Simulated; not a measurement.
```xyz
19
charge 1, multiplicity 2
C    -1.9441   -1.7595   -0.7046
Ga   -0.1813   -1.2395    0.0202
Si    1.0796   -2.6516    1.5299
Ge    0.7287    0.9652   -0.5494
C    -0.1467    1.8279   -2.0910
Si    0.5172    2.3742    1.3652
H    -2.0069   -1.5360   -1.7722
H    -2.1719   -2.8134   -0.5427
H    -2.7144   -1.1620   -0.2055
H     0.2846   -3.7648    2.1225
H     1.6588   -1.8579    2.6509
H     2.2221   -3.2650    0.7905
H     2.2466    0.8692   -0.8395
H     0.2807    2.8155   -2.2684
H    -1.2153    1.9368   -1.9015
H    -0.0128    1.2223   -2.9881
H     1.2560    1.7976    2.5216
H    -0.9168    2.4945    1.7536
H     1.0360    3.7466    1.1085
```

Geometry: the geometry of the neutral molecule.

Describe the molecule in this file.

The species is C₂H₁₃GaGeSi₂⁺. It is an open-shell species. Coordination: 2 C tetrahedral; 1 Ga trigonal planar; 2 Si tetrahedral; 1 Ge tetrahedral.

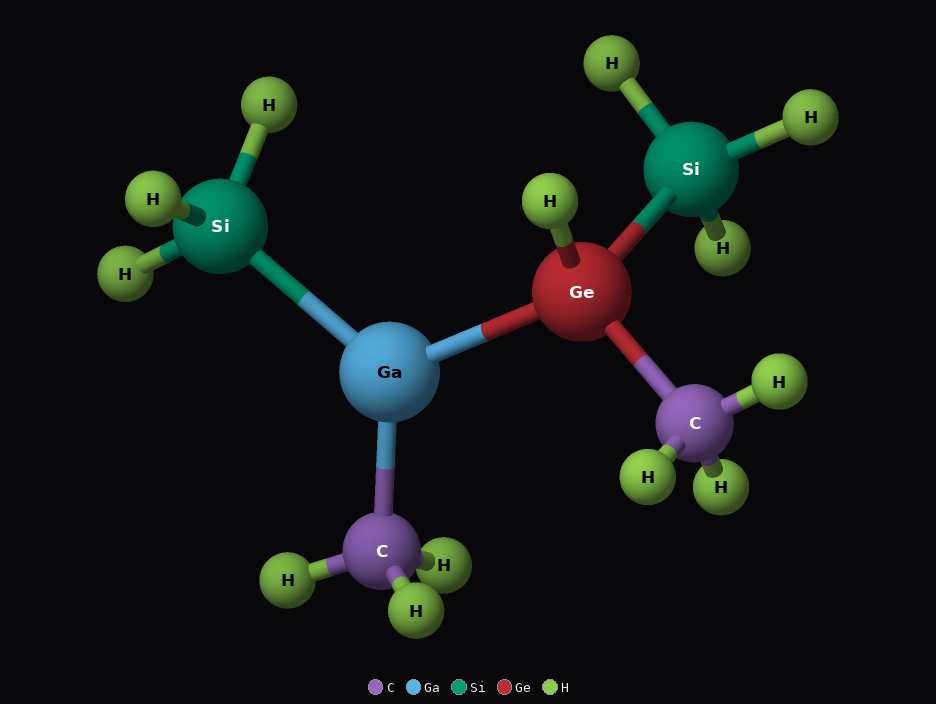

(Drawn from a calculation with the program.)

The wB97X-V/def2-TZVPP run behind this (19 atoms in its input) took 10 s on one NVIDIA H100 GPU, with 4 threads of AMD EPYC 7R13. The host and GPU were shared with other jobs. The program was a development build.
